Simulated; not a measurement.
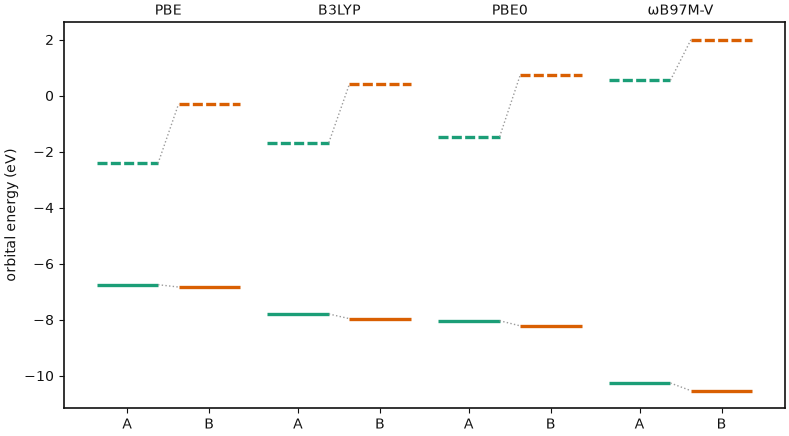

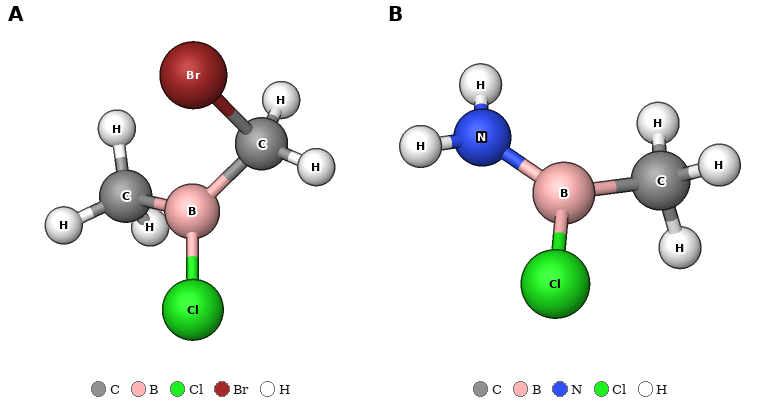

One change: A, C₂H₅BBrCl (SMILES CB(Cl)CBr), becomes B, CH₅BClN (SMILES CB(N)Cl). CH₂Br (bound through C) on B is replaced by NH₂. HOMO (solid) and LUMO (dashed) computed in def2-TZVPP at PBE0-D4/def2-TZVP geometries, both minima by their frequencies, gas phase. Empty levels above zero depend strongly on the basis.

Question: What does the change do to HOMO and LUMO?

Answer: PBE: the HOMO falls by 0.08 eV, the LUMO rises by 2.12 eV, and the separation goes from 4.33 to 6.53 eV. B3LYP: the HOMO falls by 0.17 eV, the LUMO rises by 2.08 eV, and the separation goes from 6.12 to 8.36 eV. PBE0: the HOMO falls by 0.18 eV, the LUMO rises by 2.19 eV, and the separation goes from 6.57 to 8.94 eV. ωB97M-V: the HOMO falls by 0.27 eV, the LUMO rises by 1.45 eV, and the separation goes from 10.81 to 12.53 eV.

Question: Do the functionals agree on the effect?

Answer: They agree on the direction for both levels; the HOMO shift lies between −0.27 and −0.08 eV and the LUMO shift between 1.45 and 2.19 eV, while the separations themselves differ by up to 6.5 eV between functionals.

Note: one conformer of each flexible molecule.
